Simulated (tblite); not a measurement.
# Geometry relaxation, with input and output: C28H12Si28 (part 1 of 2)

System: C28H12Si28 ((3,3) SiC nanotube piece).
Method: GFN2-xTB geometry optimisation, gas phase (tblite 0.8.0).

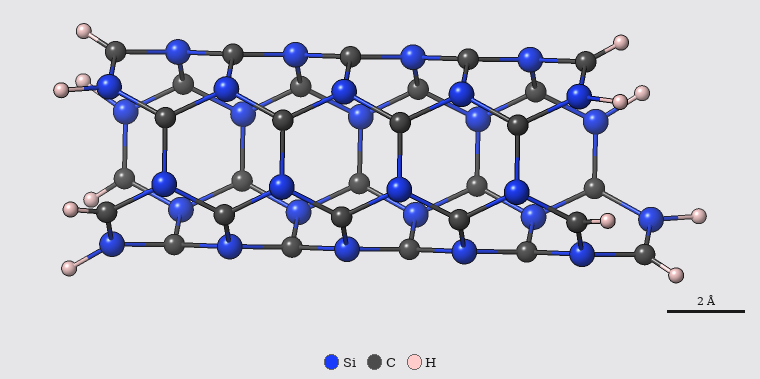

Figure 1. The structure as given in the input (ball-and-stick view, seen at a tilt).

**The input**
```
{"job": {"kind": "relax", "xc": "GFN2-xTB", "basis": "xTB"}, "charge": 0, "multiplicity": 1}
Si     2.500100    -0.023800    -7.475600
C      1.892400     1.627900    -7.480900
Si     1.219000     2.195100    -5.923500
C     -0.513400     2.506300    -5.930700
C     -2.476900     0.853300    -4.371600
Si    -2.633800    -0.022500    -5.927100
C     -2.030800    -1.667700    -5.927800
C      0.380800    -2.543200    -4.373500
Si     1.216500    -2.243600    -5.924900
C      2.337900    -0.899400    -5.922900
Si     2.493100    -0.023200    -4.377100
C      1.893100     1.623300    -4.375000
Si     1.210400     2.198100    -2.820500
C     -0.510500     2.501300    -2.828200
Si    -1.351200     2.202500    -4.374800
C     -2.477800     0.855100    -1.269800
Si    -2.630100    -0.020100    -2.824600
C     -2.032000    -1.672800    -2.826500
Si    -1.349600    -2.239700    -4.372500
C      0.380200    -2.545000    -1.273400
Si     1.211500    -2.237700    -2.824000
C      2.339800    -0.897100    -2.825700
Si     2.498600    -0.017400    -1.269500
C      1.891400     1.621000    -1.277600
Si     1.214300     2.200000     0.274300
C     -0.518800     2.501000     0.275900
Si    -1.348300     2.199700    -1.276800
C     -2.476500     0.855100     1.824100
Si    -2.629900    -0.021600     0.271400
C     -2.029800    -1.669000     0.276800
Si    -1.345400    -2.240900    -1.277200
C      0.375500    -2.544600     1.823100
Si     1.212800    -2.241400     0.271500
C      2.342800    -0.899900     0.277100
Si     2.496400    -0.020200     1.819600
C      1.896100     1.627500     1.820000
Si     1.213000     2.197500     3.368300
C     -0.511800     2.504400     3.369800
Si    -1.347900     2.193500     1.822800
C     -2.480700     0.857900     4.923100
Si    -2.630600    -0.024300     3.376200
C     -2.025000    -1.675000     3.376100
Si    -1.344100    -2.240500     1.819300
C      0.380000    -2.546400     4.920100
Si     1.210100    -2.239800     3.374800
C      2.338800    -0.897000     3.369000
Si     2.497600    -0.021900     4.921300
C      1.895300     1.627900     4.924200
Si     1.215400     2.197800     6.471600
C     -0.510800     2.502600     6.473400
Si    -1.349900     2.190100     4.925000
Si    -2.623900    -0.020700     6.471100
C     -2.031300    -1.669800     6.471500
Si    -1.352400    -2.243100     4.918900
Si     1.214500    -2.242400     6.472900
C      2.340200    -0.895600     6.472000
H      3.080400    -0.634300    -8.646800
H      1.938700     2.266100    -8.361000
H     -1.040700     2.852800    -6.806800
H     -3.210000     0.586500    -7.096400
H     -2.075100    -2.301700    -6.809300
H      0.981800    -3.046200    -7.097300
H      2.030100     2.396000     7.643100
H     -1.041000     2.857000     7.358800
H     -3.203400     0.587800     7.644300
H     -2.076200    -2.300800     7.359000
H      0.980300    -3.042800     7.641100
H      2.911700    -0.618700     7.363600
```

The first line tells a small driver script what to run in tblite; the rest is the geometry in Å.

Run on 8 CPU threads, shared host.

Run as:
```bash
OMP_NUM_THREADS=8 python <driver script> task.json out
```

**The program's output**
```
step      E/eV     max force
  0   -3074.56313    2.389
  1   -3076.22672    1.666
  2   -3078.10049    1.444
  3   -3080.47371    1.252
  4   -3080.87833    0.788
  5   -3081.06659    0.466
  6   -3081.16577    0.378
  7   -3081.23112    0.383
  8   -3081.30029    0.335
  9   -3081.34041    0.265
 10   -3081.36939    0.250
 11   -3081.39688    0.241
 12   -3081.44068    0.282
 13   -3081.48715    0.307
 14   -3081.52195    0.232
 15   -3081.53930    0.135
 16   -3081.54738    0.113
 17   -3081.55551    0.130
 18   -3081.56464    0.152
 19   -3081.57296    0.132
 20   -3081.58051    0.135
 21   -3081.58735    0.127
 22   -3081.59400    0.119
 23   -3081.60042    0.127
 24   -3081.60633    0.113
 25   -3081.61127    0.080
 26   -3081.61493    0.074
 27   -3081.61804    0.079
 28   -3081.62166    0.083
 29   -3081.62612    0.098
 30   -3081.63061    0.091
 31   -3081.63414    0.093
 32   -3081.63680    0.086
 33   -3081.63945    0.076
 34   -3081.64250    0.066
 35   -3081.64536    0.085
 36   -3081.64769    0.092
 37   -3081.64985    0.076
 38   -3081.65228    0.111
 39   -3081.65489    0.130
 40   -3081.65728    0.115
 41   -3081.65916    0.073
 42   -3081.66073    0.055
 43   -3081.66231    0.050
 44   -3081.66391    0.064
 45   -3081.66530    0.066
 46   -3081.66635    0.043
 47   -3081.66713    0.034
 48   -3081.66774    0.033
 49   -3081.66825    0.031
 50   -3081.66871    0.031
 51   -3081.66915    0.027
 52   -3081.66949    0.028
 53   -3081.66973    0.023
 54   -3081.66991    0.017
```

**Trajectory as extended XYZ (Å, eV, eV/Å), 7 of the 24 frames kept, from step=0 to step=54**
```
68
Properties=species:S:1:pos:R:3:forces:R:3 step=0 energy=-3074.56313
Si    2.5001   -0.0238   -7.4756    0.5240   0.6690  -0.9650
C     1.8924    1.6279   -7.4809    0.8100   0.4370  -1.8180
Si    1.2190    2.1951   -5.9235   -0.2910   0.9330  -0.5360
C    -0.5134    2.5063   -5.9307   -1.2990   0.9090  -0.6390
C    -2.4769    0.8533   -4.3716   -2.0770  -0.4080  -0.6580
Si   -2.6338   -0.0225   -5.9271   -0.4520   0.3960  -0.3560
C    -2.0308   -1.6677   -5.9278   -0.2610  -1.2220  -1.5320
C     0.3808   -2.5432   -4.3735    1.2530  -1.7260  -0.8030
Si    1.2165   -2.2436   -5.9249   -0.6640  -1.3750   0.2830
C     2.3379   -0.8994   -5.9229    1.3860  -0.5970  -1.1780
Si    2.4931   -0.0232   -4.3771    0.6340  -0.3680   0.9670
C     1.8931    1.6233   -4.3750    0.9860   1.6120   0.2090
Si    1.2104    2.1981   -2.8205    1.2930   0.0890  -0.1460
C    -0.5105    2.5013   -2.8282   -1.4580   1.6700   0.2450
Si   -1.3512    2.2025   -4.3748    0.7230   1.6330  -0.5860
C    -2.4778    0.8551   -1.2698   -2.1010  -0.1710  -0.3160
Si   -2.6301   -0.0201   -2.8246   -0.6420   0.8590   0.4020
C    -2.0320   -1.6728   -2.8265   -0.8370  -1.8860   0.0360
Si   -1.3496   -2.2397   -4.3725   -1.4830  -0.1890  -0.1570
C     0.3802   -2.5450   -1.2734    1.2310  -1.8050  -0.2490
Si    1.2115   -2.2377   -2.8240   -0.2720  -0.9160   0.4730
C     2.3398   -0.8971   -2.8257    2.1490   0.2010  -0.0490
Si    2.4986   -0.0174   -1.2695    0.6730  -1.1560  -0.0930
C     1.8914    1.6210   -1.2776    0.8640   2.0440   0.1870
Si    1.2143    2.2000    0.2743    0.8370   0.1580  -0.1660
C    -0.5188    2.5010    0.2759   -0.9000   1.7060  -0.0870
Si   -1.3483    2.1997   -1.2768    0.4940   0.9910  -0.0430
C    -2.4765    0.8551    1.8241   -2.2360  -0.4280   0.1250
Si   -2.6299   -0.0216    0.2714   -0.6600   0.8620   0.2480
C    -2.0298   -1.6690    0.2768   -0.8460  -1.9830  -0.2600
Si   -1.3454   -2.2409   -1.2772   -1.3110   0.0080   0.2400
C     0.3755   -2.5446    1.8231    1.5850  -1.7880  -0.0020
Si    1.2128   -2.2414    0.2715   -0.3520  -0.9330   0.2520
C     2.3428   -0.8999    0.2771    2.0970   0.1120  -0.1960
Si    2.4964   -0.0202    1.8196    0.6280  -0.8750   0.0730
C     1.8961    1.6275    1.8200    0.9580   1.9000   0.0960
Si    1.2130    2.1975    3.3683    1.1210   0.1380  -0.1410
C    -0.5118    2.5044    3.3698   -1.3770   1.6470   0.3160
Si   -1.3479    2.1935    1.8228    0.4730   1.0810  -0.0010
C    -2.4807    0.8579    4.9231   -2.2040  -0.4340   0.4600
Si   -2.6306   -0.0243    3.3762   -0.6130   0.7380  -0.4880
C    -2.0250   -1.6750    3.3761   -0.9910  -1.6710  -0.2800
Si   -1.3441   -2.2405    1.8193   -1.4100  -0.0340   0.1120
C     0.3800   -2.5464    4.9201    1.0360  -1.6460   0.7270
Si    1.2101   -2.2398    3.3748   -0.2720  -0.9430  -0.4970
C     2.3388   -0.8970    3.3690    2.0760   0.2620   0.1200
Si    2.4976   -0.0219    4.9213    0.9060  -1.0310  -0.1670
C     1.8953    1.6279    4.9242    0.8270   1.8090   0.2810
Si    1.2154    2.1978    6.4716    0.3180   0.4250   0.6420
C    -0.5108    2.5026    6.4734   -0.7900   0.9250   1.7370
Si   -1.3499    2.1901    4.9250    0.8150   1.6450  -0.2850
Si   -2.6239   -0.0207    6.4711   -0.5670   0.1130   0.6860
C    -2.0313   -1.6698    6.4715   -0.4120  -1.1230   1.7250
Si   -1.3524   -2.2431    4.9189   -1.1570  -0.3910   0.2060
Si    1.2145   -2.2424    6.4729    0.1950  -0.3810   0.4180
C     2.3402   -0.8956    6.4720    1.1750   0.1140   1.8760
H     3.0804   -0.6343   -8.6468    0.2190  -0.3760  -0.4970
H     1.9387    2.2661   -8.3610   -0.0030  -0.1200   0.2270
H    -1.0407    2.8528   -6.8068    0.0520   0.0410  -0.0030
H    -3.2100    0.5865   -7.0964   -0.2680   0.2840  -0.5980
H    -2.0751   -2.3017   -6.8093   -0.0100   0.0460   0.1500
H     0.9818   -3.0462   -7.0973   -0.0990  -0.3540  -0.6380
H     2.0301    2.3960    7.6431    0.3850   0.0690   0.5760
H    -1.0410    2.8570    7.3588    0.1250  -0.0630  -0.2630
H    -3.2034    0.5878    7.6443   -0.2270   0.2790   0.5370
H    -2.0762   -2.3008    7.3590    0.0020   0.1040  -0.2460
H     0.9803   -3.0428    7.6411   -0.1540  -0.4290   0.6630
H     2.9117   -0.6187    7.3636   -0.1570  -0.0820  -0.3560
68
Properties=species:S:1:pos:R:3:forces:R:3 step=4 energy=-3080.87833
Si    2.5800    0.0176   -7.5666    0.0350  -0.1540   0.2390
C     1.9652    1.6843   -7.5803    0.1600   0.0090   0.2580
Si    1.2002    2.2831   -6.0198    0.1150  -0.2690   0.1250
C    -0.5747    2.6158   -5.9908    0.3960   0.2580   0.1210
C    -2.6749    0.9170   -4.4318    0.2660   0.3630   0.0310
Si   -2.6886   -0.0331   -5.9950   -0.2180  -0.0010   0.0410
C    -2.0769   -1.7199   -6.0317   -0.1110   0.1720   0.2070
C     0.3979   -2.7775   -4.4015   -0.4290   0.0050  -0.0520
Si    1.2425   -2.3429   -5.9541    0.5260   0.1680   0.0280
C     2.4818   -0.9927   -6.0258   -0.2200   0.0610   0.2820
Si    2.5532   -0.0140   -4.3992   -0.0520   0.2050  -0.7010
C     2.0499    1.7789   -4.4250   -0.0380  -0.4120  -0.3180
Si    1.2488    2.2603   -2.8386   -0.2600   0.4250  -0.3230
C    -0.5602    2.7266   -2.8309    0.4400  -0.0540  -0.1930
Si   -1.4000    2.3104   -4.4174   -0.6340  -0.2840  -0.0020
C    -2.7053    0.9406   -1.2759    0.1570   0.2110  -0.0940
Si   -2.6975   -0.0144   -2.8408   -0.2420  -0.3050  -0.3650
C    -2.2076   -1.8221   -2.8373   -0.1540   0.4060  -0.2430
Si   -1.4284   -2.3048   -4.4285    0.5300  -0.3560  -0.0260
C     0.4139   -2.7920   -1.2748   -0.2910   0.0380  -0.0420
Si    1.2472   -2.2980   -2.8254    0.2960  -0.1090  -0.3290
C     2.5750   -0.9915   -2.8324   -0.2460  -0.2010  -0.4210
Si    2.5652   -0.0174   -1.2763    0.2910   0.3730  -0.1060
C     2.0828    1.7727   -1.2734    0.1070  -0.2830  -0.2630
Si    1.2384    2.2593    0.2713   -0.0320   0.3830   0.0560
C    -0.5475    2.7390    0.2754    0.2060  -0.0020   0.0590
Si   -1.3878    2.2531   -1.2750   -0.4570   0.0880  -0.0870
C    -2.7065    0.9390    1.8278    0.2150   0.3050   0.1590
Si   -2.6995   -0.0272    0.2762   -0.3360  -0.3160  -0.0630
C    -2.2207   -1.8203    0.2719   -0.1510   0.2750   0.0980
Si   -1.3806   -2.3002   -1.2750    0.1700  -0.4790  -0.1940
C     0.4197   -2.7910    1.8234   -0.3870   0.0750   0.1910
Si    1.2562   -2.2950    0.2747    0.4000  -0.1370  -0.0110
C     2.5720   -0.9895    0.2697   -0.1650  -0.2570   0.0870
Si    2.5632   -0.0163    1.8212    0.3210   0.3090   0.1730
C     2.0870    1.7809    1.8224    0.0940  -0.2900   0.1700
Si    1.2537    2.2556    3.3876   -0.1930   0.3510   0.3370
C    -0.5563    2.7324    3.3898    0.4180  -0.1070   0.1980
Si   -1.3872    2.2532    1.8251   -0.4360   0.1060   0.1870
C    -2.6821    0.9211    4.9824    0.4060   0.4310   0.0620
Si   -2.7001   -0.0202    3.3906   -0.2310  -0.2810   0.4360
C    -2.2077   -1.8209    3.3878   -0.0390   0.2800   0.3610
Si   -1.3822   -2.3032    1.8245    0.2220  -0.4740   0.1580
C     0.4189   -2.7542    4.9844   -0.4010   0.1140  -0.0500
Si    1.2469   -2.3019    3.3880    0.3400  -0.0480   0.4370
C     2.5610   -0.9718    3.3886   -0.2870  -0.2850   0.2050
Si    2.5872   -0.0383    4.9778   -0.0420   0.6030   0.1150
C     2.0538    1.7637    4.9802    0.1280  -0.4080   0.0910
Si    1.2303    2.2655    6.5446    0.1370   0.1890  -0.1450
C    -0.5316    2.5780    6.5764    0.2000   0.0370  -0.3170
Si   -1.3749    2.2860    4.9767   -0.6290  -0.4410   0.1730
Si   -2.6936   -0.0410    6.5466   -0.2290   0.0040  -0.1750
C    -2.0882   -1.7250    6.5766   -0.1280   0.1130  -0.2990
Si   -1.4096   -2.3162    4.9811    0.4860  -0.1930   0.0410
Si    1.2661   -2.2857    6.5441    0.0830  -0.2500  -0.0800
C     2.4174   -0.9168    6.5758   -0.0750  -0.1980  -0.3420
H     3.1167   -0.6900   -8.7322    0.0760  -0.0090  -0.2080
H     1.9456    2.3200   -8.4345    0.0940   0.1890  -0.4710
H    -1.0857    2.8896   -6.8870   -0.2080   0.1160  -0.2610
H    -3.2464    0.6252   -7.1854   -0.0030  -0.0420  -0.1250
H    -2.0827   -2.3627   -6.8868   -0.0660  -0.0900  -0.2990
H     0.9658   -3.1009   -7.1948    0.0380   0.0030   0.0000
H     2.0859    2.4061    7.7318   -0.0160   0.0300   0.1330
H    -1.0876    2.8916    7.4321   -0.0840   0.1220   0.3510
H    -3.2385    0.6303    7.7331   -0.0260  -0.0180   0.1640
H    -2.0820   -2.3617    7.4343   -0.0620  -0.1220   0.3380
H     0.9604   -3.0984    7.7332    0.0430   0.0220   0.1080
H     2.9642   -0.5950    7.4325    0.1790   0.0330   0.3880
68
Properties=species:S:1:pos:R:3:forces:R:3 step=8 energy=-3081.30029
Si    2.5911    0.0122   -7.5667    0.0290   0.0330  -0.1760
C     2.0035    1.6961   -7.5865    0.1890   0.0380  -0.1410
Si    1.1987    2.2638   -6.0318   -0.0960   0.0070  -0.2340
C    -0.5589    2.6698   -5.9854   -0.0740   0.2790  -0.0340
C    -2.6804    0.9401   -4.4426   -0.2020  -0.1370  -0.1110
Si   -2.7196   -0.0380   -5.9948   -0.0730   0.0250  -0.0230
C    -2.0964   -1.7207   -6.0269   -0.1180  -0.0890  -0.0960
C     0.3885   -2.7984   -4.4215    0.2570  -0.1090  -0.0750
Si    1.2847   -2.3584   -5.9517   -0.0400  -0.1420  -0.0020
C     2.4770   -0.9890   -6.0231    0.0650  -0.0280  -0.2930
Si    2.5569   -0.0036   -4.4439    0.0300  -0.0970   0.1700
C     2.0493    1.7558   -4.4554   -0.1400   0.2190  -0.0320
Si    1.2501    2.3046   -2.8768    0.1400  -0.1240   0.0100
C    -0.5493    2.7300   -2.8566   -0.2530  -0.0450   0.0170
Si   -1.4343    2.3149   -4.4349    0.2150   0.1180  -0.0830
C    -2.7091    0.9457   -1.2936   -0.0030  -0.1710   0.0240
Si   -2.7386   -0.0287   -2.8699   -0.0090   0.1780   0.1120
C    -2.2167   -1.8088   -2.8679    0.1710  -0.1840   0.0130
Si   -1.4079   -2.3326   -4.4439   -0.1160   0.1110  -0.0650
C     0.4073   -2.7974   -1.2879    0.1370   0.0900  -0.0030
Si    1.2745   -2.3277   -2.8523   -0.1550  -0.1140   0.1180
C     2.5617   -0.9972   -2.8829    0.0010   0.1480   0.1100
Si    2.6150   -0.0082   -1.3009   -0.0690  -0.1930   0.0050
C     2.0862    1.7698   -1.3042   -0.1770   0.0630   0.0330
Si    1.2617    2.3068    0.2727    0.1070  -0.1520  -0.0570
C    -0.5455    2.7452    0.2822   -0.0950  -0.1250   0.0010
Si   -1.4230    2.2910   -1.2885    0.1830   0.0540   0.0250
C    -2.7049    0.9481    1.8517   -0.0170  -0.2110  -0.0180
Si   -2.7561   -0.0375    0.2775    0.0610   0.1760   0.0450
C    -2.2274   -1.8202    0.2791    0.1720  -0.0830  -0.0280
Si   -1.3988   -2.3513   -1.2936   -0.1600   0.1460   0.0730
C     0.4096   -2.7916    1.8506    0.1910   0.0710  -0.0230
Si    1.2888   -2.3388    0.2810   -0.1730  -0.0220   0.0200
C     2.5737   -0.9968    0.2732   -0.0330   0.2140  -0.0740
Si    2.6143   -0.0072    1.8451   -0.0440  -0.1800  -0.0530
C     2.0923    1.7750    1.8474   -0.1510   0.0830  -0.0410
Si    1.2562    2.2956    3.4177    0.1780  -0.0880  -0.0830
C    -0.5417    2.7281    3.4237   -0.2410  -0.0490   0.0300
Si   -1.4209    2.2917    1.8505    0.1770   0.0420  -0.0290
C    -2.6791    0.9432    4.9977   -0.2450  -0.2140   0.0800
Si   -2.7370   -0.0355    3.4227    0.0010   0.1640  -0.1100
C    -2.2099   -1.8117    3.4250    0.1190  -0.1190  -0.0620
Si   -1.3947   -2.3527    1.8480   -0.1850   0.1540   0.0080
C     0.4048   -2.7644    4.9948    0.2350  -0.1150   0.1440
Si    1.2773   -2.3260    3.4213   -0.1330  -0.0940  -0.1060
C     2.5505   -0.9845    3.4199    0.0820   0.2260   0.0170
Si    2.5928   -0.0118    4.9969   -0.0180  -0.1720   0.0410
C     2.0712    1.7582    4.9950   -0.0220   0.2530   0.0750
Si    1.2417    2.2995    6.5423    0.0560   0.0830   0.0830
C    -0.5226    2.6031    6.5696    0.0100   0.2000   0.1700
Si   -1.4049    2.2757    4.9991    0.1920   0.1180   0.0260
Si   -2.7295   -0.0488    6.5436   -0.1020   0.0090   0.1020
C    -2.1148   -1.7307    6.5702   -0.1700  -0.0870   0.1500
Si   -1.3896   -2.3307    4.9987   -0.1280   0.0770   0.0970
Si    1.2882   -2.3147    6.5429    0.0540  -0.0740   0.0640
C     2.4345   -0.9391    6.5692    0.1740  -0.1010   0.1570
H     3.1258   -0.6887   -8.7550    0.0100   0.0610   0.0000
H     1.9617    2.3219   -8.4697    0.0930  -0.1540   0.0550
H    -1.0948    2.8988   -6.8979    0.0890  -0.0020   0.0840
H    -3.2494    0.6192   -7.2070    0.0010  -0.0890  -0.0280
H    -2.0937   -2.3550   -6.9061   -0.0550   0.1620   0.0610
H     0.9761   -3.1000   -7.1951    0.0950  -0.0150  -0.0290
H     2.0835    2.4128    7.7521   -0.0710   0.0580   0.0230
H    -1.0766    2.8988    7.4526    0.1640  -0.0170  -0.0530
H    -3.2434    0.6250    7.7553   -0.0140  -0.0960   0.0190
H    -2.0932   -2.3563    7.4549   -0.0650   0.1490  -0.0610
H     0.9676   -3.0988    7.7531    0.0790   0.0230   0.0350
H     2.9667   -0.6063    7.4535   -0.1090  -0.1400  -0.0790
```

Run time: the GFN2-xTB geometry optimisation behind this (68 atoms in its input) needed 76 s on 8 threads of Intel Xeon 6975P-C, with a peak memory of 0.16 GiB. The machine was shared with other jobs, which can slow a run.
